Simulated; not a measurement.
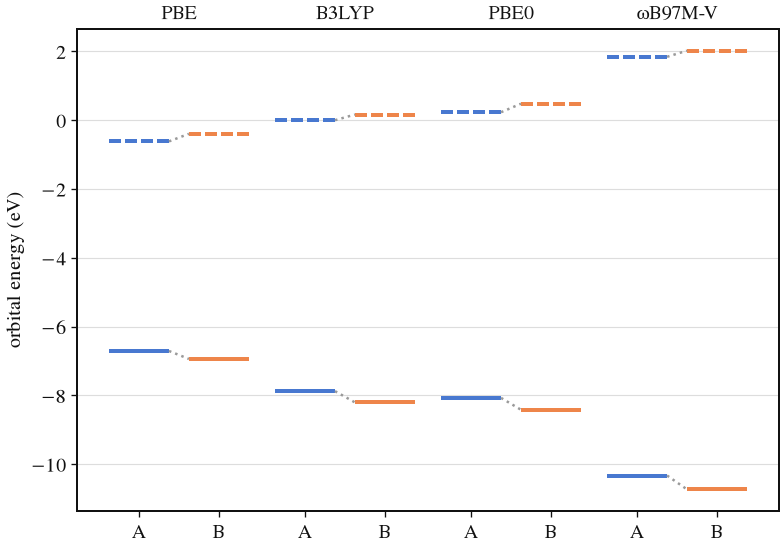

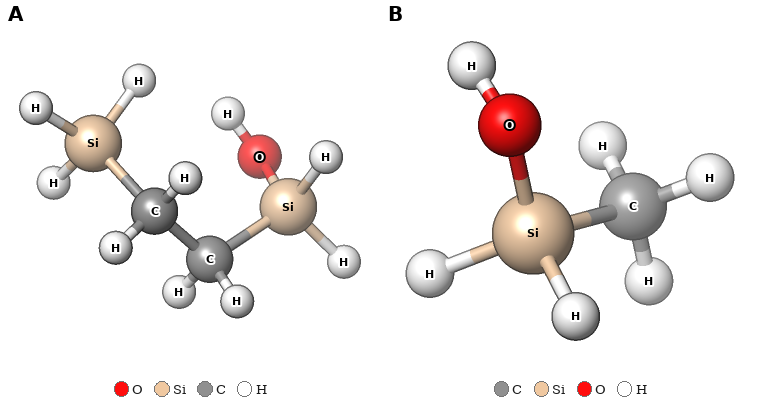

One change: A, C₂H₁₀OSi₂ (SMILES O[SiH2]CC[SiH3]), becomes B, CH₆OSi (SMILES C[SiH2]O). CH₅Si (bound through C) on C is replaced by H. HOMO (solid) and LUMO (dashed) computed in def2-TZVPP at PBE0-D4/def2-TZVP geometries, both minima by their frequencies, gas phase. Empty levels above zero depend strongly on the basis.

Q: What does the change do to HOMO and LUMO?

A: PBE: the HOMO falls by 0.23 eV, the LUMO rises by 0.22 eV, and the separation goes from 6.09 to 6.55 eV. B3LYP: the HOMO falls by 0.33 eV, the LUMO rises by 0.17 eV, and the separation goes from 7.88 to 8.37 eV. PBE0: the HOMO falls by 0.35 eV, the LUMO rises by 0.25 eV, and the separation goes from 8.30 to 8.90 eV. ωB97M-V: the HOMO falls by 0.40 eV, the LUMO rises by 0.18 eV, and the separation goes from 12.17 to 12.75 eV.

Q: Do the functionals agree on the effect?

A: They agree on the direction for both levels; the HOMO shift lies between −0.40 and −0.23 eV and the LUMO shift between 0.17 and 0.25 eV, while the separations themselves differ by up to 6.2 eV between functionals.

Caveats: one conformer of each flexible molecule.
